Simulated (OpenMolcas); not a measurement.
**Run report: Nb⁴⁺ complex, multiconfigurational calculation**

System: Nb⁴⁺ with 4 ligands (Br; tetrahedron, 2.58 Å), with no charges around it.
Method: state-averaged CASSCF, active space 1 electron in the shell 4d, basis ANO-RCC-VTZP on the metal and ANO-RCC-VDZP on the ligands, DKH2 scalar Hamiltonian, spin-orbit coupling by RASSI with atomic mean-field integrals (OpenMolcas).

**Input**
```
&GATEWAY
Coord
5

Nb 0.0 0.0 0.0
Br 1.489564 1.489564 1.489564
Br 1.489564 -1.489564 -1.489564
Br -1.489564 1.489564 -1.489564
Br -1.489564 -1.489564 1.489564
Basis=Nb.ANO-RCC-VTZP,Br.ANO-RCC-VDZP
Group=NoSym
NoMove
AngMom=0.0 0.0 0.0
AMFI
RICD
&SEWARD
&RASSCF
FileOrb=start.orb
Symmetry=1
Spin=2
nActEl=1 0 0
Inactive=90
Ras2=5
CIRoot=5 5 1
SDav=5
CIMx=300
Iter=150 100
PrWF=0.3
OrbListing=Nothing
MaxOrb=0
LevShft=1.0
>>> COPY $Project.JobIph JOB001
&RASSI
NrOfJobIphs=1 5
1 2 3 4 5
IphNames
JOB001
EJob
SpinOrbit
DIPRint=1.0
SOCoupling=1000.0
Subsets=2
Property=9
'ANGMOM' 1 'ANGMOM' 2 'ANGMOM' 3 'MLTPL  1' 1 'MLTPL  1' 2 'MLTPL  1' 3
'AMFI' 1 'AMFI' 2 'AMFI' 3
SOProperty=3
'ANGMOM' 1 'ANGMOM' 2 'ANGMOM' 3
```

The file start.orb holds starting orbitals from an earlier step. A driver script formed the levels outside the program, from RASSI's spin-orbit matrix and the active-space energies, averaged over the components of each term or state.

Run as:
```bash
OMP_NUM_THREADS=1 MOLCAS_MEM=2457 MOLCAS_PROJECT=a pymolcas a.inp > a.log  # once for each step of the input, in one work folder
```

**Output (extracts)**
```
--- SEWARD ---
Basis set label: NB.ANO-RCC...7S6P4D2F1G.

      Electronic valence basis set:
      ------------------
      Associated Effective Charge  41.000000 au
      Associated Actual Charge     41.000000 au
      Nuclear Model: Point charge

      Shell  nPrim  nBasis  Cartesian Spherical Contaminant
         s      21       7        X
         p      18       6        X
         d      13       4                 X
         f       6       2                 X
         g       4       1                 X
                  Relativistic Douglas-Kroll-Hess integrals:
                    - DKH order of Hamiltonian: 2
                    - DKH order of Properties : 0
                  Atomic mean-field integrals
--- RASSCF ---
Wave function specifications:
      -----------------------------

      Number of closed shell electrons         180
      Number of electrons in active shells       1
      Max number of holes in RAS1 space          0
      Max nr of electrons in RAS3 space          0
      Number of inactive orbitals               90
      Number of active orbitals                  5
      Number of secondary orbitals              81
      Spin quantum number                      0.5
      State symmetry                             1
Orbital specifications:
      -----------------------

      Symmetry species                           1
                                                 a
      Frozen orbitals                            0
      Inactive orbitals                         90
      Active orbitals                            5
      RAS1 orbitals                              0
      RAS2 orbitals                              5
      RAS3 orbitals                              0
      Secondary orbitals                        81
      Deleted orbitals                           0
      Number of basis functions                176
      Number of CSFs                             5
      Number of root(s) required                 5
      Iter CI   SX   CI       RASSCF       Energy    max ROT     max BLB   max BLB  Level Ln srch  Step   QN
          iter iter root      energy       change     param      element    value   shift minimum  type update
 Nr of preliminary CI iterations:   1
      Total energies have been shifted. Add               -14000.00 au
        1   1   16    0  -233.31351940    0.00E+00  -1.16E-01*  17 130 1 -2.42E-01*  1.15   0.00    SX    NO
        2   1   16    0  -233.94623952   -6.33E-01* -6.24E-02   61  92 1  9.70E-02*  0.93   0.00    SX    NO
        3   1   16    0  -234.20948753   -2.63E-01* -3.48E-02   61  92 1  6.88E-02*  0.75   0.00    SX    NO
        4   1   16    0  -234.30226123   -9.28E-02*  1.82E-02   61  92 1  3.75E-02*  0.74   0.00    SX    NO
        5   1   16    0  -234.32975015   -2.75E-02*  1.81E-02   61  92 1  2.15E-02*  0.76   2.23    LS   YES
        6   1   15    0  -234.34195022   -1.22E-02* -1.94E-02   18 106 1 -9.60E-03*  0.78   1.24    QN   YES
        7   1   14    0  -234.34634927   -4.40E-03* -1.31E-02   17 139 1  5.14E-03*  0.77   1.74    LS   YES
        8   1   15    0  -234.34731201   -9.63E-04* -5.40E-03   16 129 1 -1.05E-02*  0.77   1.09    QN   YES
        9   1   13    0  -234.34804665   -7.35E-04* -3.85E-03   17 130 1 -2.65E-03*  0.77   1.73    LS   YES
       10   1   13    0  -234.34820657   -1.60E-04*  1.54E-03   18 140 1 -4.62E-03*  0.77   1.03    QN   YES
        ...
       20   1    9    0  -234.34837280   -7.34E-08* -7.74E-05    6 137 1  2.29E-04*  0.77   0.64    QN   YES
       21   1    8    0  -234.34837292   -1.23E-07* -7.45E-05   18 140 1  4.82E-05   0.77   1.13    QN   YES
       22   1    7    0  -234.34837290    1.77E-08* -4.32E-05    6 137 1 -2.95E-05   0.77   0.17    LS   YES
       23   1    7    0  -234.34837290    4.83E-09  -4.54E-05   17 139 1  2.32E-05   0.77  -0.50    LS   YES
      Convergence after 23 iterations
       24   1    7    0  -234.34837291   -1.13E-08* -4.54E-05    6 137 1 -3.15E-05   0.77  -0.50    LS   YES
      Natural orbitals and occupation numbers for root  1
      sym 1:   0.000000  -0.000000   0.000000   0.000000   1.000000
      Natural orbitals and occupation numbers for root  2
      sym 1:  -0.000000   0.000000   1.000000  -0.000000  -0.000000
      Natural orbitals and occupation numbers for root  3
      sym 1:  -0.000000  -0.000000  -0.000000   1.000000   0.000000
::    RASSCF root number  1 Total energy: -14234.36915116
::    RASSCF root number  2 Total energy: -14234.36915116
::    RASSCF root number  3 Total energy: -14234.33452074
::    RASSCF root number  4 Total energy: -14234.33452074
::    RASSCF root number  5 Total energy: -14234.33452074
--- RASSI ---
SPIN-FREE ENERGIES:
  (Shifted by EMIN (a.u.) =     -14234.3691511568)

 SF State       Relative EMIN(au)   Rel lowest level(eV)    D:o, cm**(-1)

     1             0.0000000000        0.0000000000              0.0000
     2             0.0000000000        0.0000000000              0.0000
     3             0.0346304138        0.9423415661           7600.4973
     4             0.0346304138        0.9423415661           7600.4973
     5             0.0346304138        0.9423415661           7600.4973
     Dipole printing threshold changed to   1.00000000E+00

++ Dipole transition strengths (spin-free states):
   -----------------------------------------------
     for osc. strength at least  1.00000000E+00

  ( Max oscillator strength is only    2.8091887089061944E-003 )
--
Eigenvalues of complex Hamiltonian:
   -----------------------------------
  (Shifted by EMIN (a.u.) =     -14234.3691511568)

 SO State       Relative EMIN(au)   Rel lowest level(eV)    D:o, cm**(-1)

     1            -0.0001952532        0.0000000001              0.0000
     2            -0.0001952532        0.0000000001              0.0000
     3            -0.0001952532        0.0000000000              0.0000
     4            -0.0001952532        0.0000000000              0.0000
     5             0.0347337280        0.9504659995           7666.0253
     6             0.0347337280        0.9504659995           7666.0253
     7             0.0347740099        0.9515621262           7674.8661
     8             0.0347740099        0.9515621262           7674.8661
     9             0.0347740099        0.9515621260           7674.8661
    10             0.0347740099        0.9515621260           7674.8661
Weights of the five most important spin-orbit-free states for each spin-orbit state.

 SO State  Total energy (au)           Spin-free states, spin, and weights
 -------------------------------------------------------------------------------------------------------
    1        -0.000195       2 0.5  0.6554    1 0.5  0.3390    4 0.5  0.0027    5 0.5  0.0020    3 0.5  0.0008
    2        -0.000195       2 0.5  0.6618    1 0.5  0.3326    4 0.5  0.0028    5 0.5  0.0019    3 0.5  0.0008
    3        -0.000195       1 0.5  0.6536    2 0.5  0.3408    3 0.5  0.0029    5 0.5  0.0017    4 0.5  0.0010
    4        -0.000195       1 0.5  0.6636    2 0.5  0.3308    3 0.5  0.0029    5 0.5  0.0018    4 0.5  0.0009
    5         0.034734       4 0.5  0.3333    5 0.5  0.3333    3 0.5  0.3333    1 0.5  0.0000    2 0.5  0.0000
    6         0.034734       4 0.5  0.3333    5 0.5  0.3333    3 0.5  0.3333    1 0.5  0.0000    2 0.5  0.0000
    7         0.034774       4 0.5  0.6067    5 0.5  0.2993    3 0.5  0.0883    2 0.5  0.0052    1 0.5  0.0004
    8         0.034774       4 0.5  0.6067    5 0.5  0.2993    3 0.5  0.0883    2 0.5  0.0052    1 0.5  0.0004
    9         0.034774       3 0.5  0.5746    5 0.5  0.3636    4 0.5  0.0562    1 0.5  0.0052    2 0.5  0.0004
   10         0.034774       3 0.5  0.5746    5 0.5  0.3636    4 0.5  0.0562    1 0.5  0.0052    2 0.5  0.0004
 -------------------------------------------------------------------------------------------------------
```

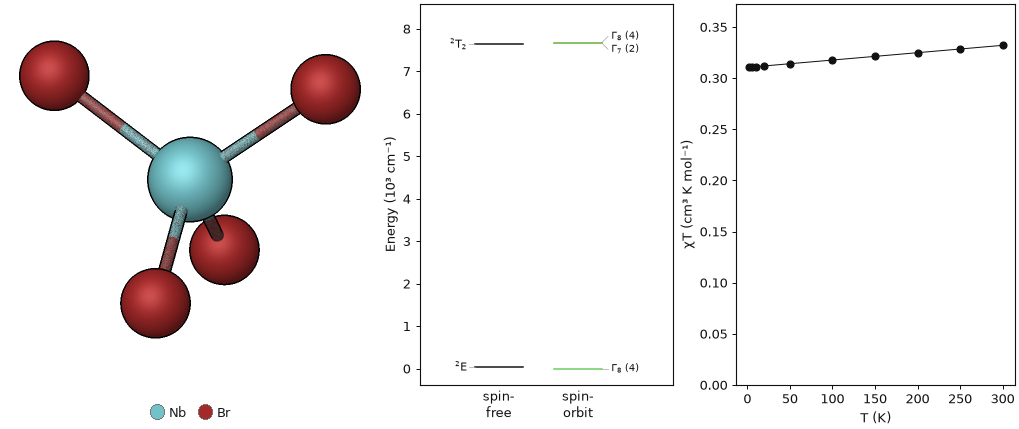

Fig. 1: Nb⁴⁺ (4d) with 4 ligands, Br⁻, at 2.58 Å (arrangement: tetrahedron, Td), and its levels and susceptibility. Labels give the representation in O, Td, D4 or D3 as the site allows (double group for half-integer spin) where it could be assigned and, in brackets, the degeneracy; spin-free states, where drawn, share the zero of the spin-orbit levels. Powder susceptibility by Van Vleck's formula. The ground level is Γ₈, 4-fold degenerate, 100 % from states of spin multiplicity 2. The next level lies at 7,670 cm⁻¹ (Γ₇). The lowest spin-free state is ²E; of the same spin there follows at 7,600 cm⁻¹ (²T₂) above it. A ligand-field fit to the spin-free states gives |10Dq| = 7,600 cm⁻¹. χT is 0.311 cm³ K mol⁻¹ at 2 K and 0.332 at 300 K, an effective moment of 1.63 μB. The active orbitals hold 74 to 89 % metal character (Löwdin), and the Mulliken charge of the metal is +0.99.

**Summary**

| quantity | value |
| --- | --- |
| outcome | converged |
| energy of the lowest spin-free term | −14234.36915 hartree |
| energy of the lowest spin-orbit level | −14234.36935 hartree |
| largest spread among components of a term | 0.0 cm⁻¹ |
| hardware | 1 thread of Arm Neoverse V2, 24 GiB of memory available, shared host |
| wall time | 85 s |
| peak memory | 0.4 GiB |

**Notes**

To bear in mind: covalent bonds, ligand orbitals missing from the active space; distances are set from ionic radii, not optimised.
